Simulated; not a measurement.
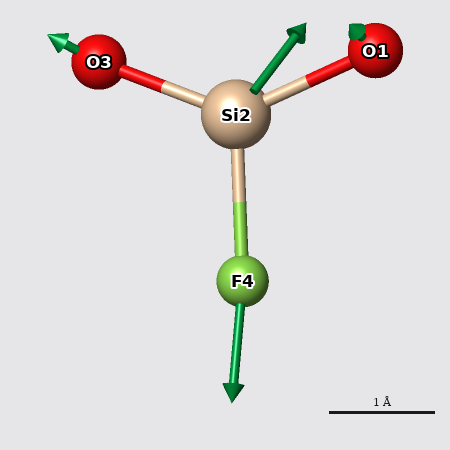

Arrows show the forces on the atoms, 1 Å of arrow for 1 eV/Å; forces under a tenth of the largest aren't drawn. Charge −1, singlet. Level of theory: ωB97M-V/def2-TZVPPD.

Along which bond is the force strongest?

Answer. Si2–F4, now 1.601 Å: the forces push its atoms apart, so a first step downhill lengthens it.

List the force components in the frame of the picture (x right, y up, z towards the viewer), in eV/Å.

```tsv
atom	Fx	Fy	Fz
O1	−0.13	0.13	0.16
Si2	0.51	0.66	−0.39
O3	−0.30	0.16	0.08
F4	−0.08	−0.95	0.14
```

Time and hardware: the run behind this (4 atoms in its input) took 14 s (wall time) on 2 threads of Intel Xeon at 2.5 GHz. The host was shared, and the program was a development build.
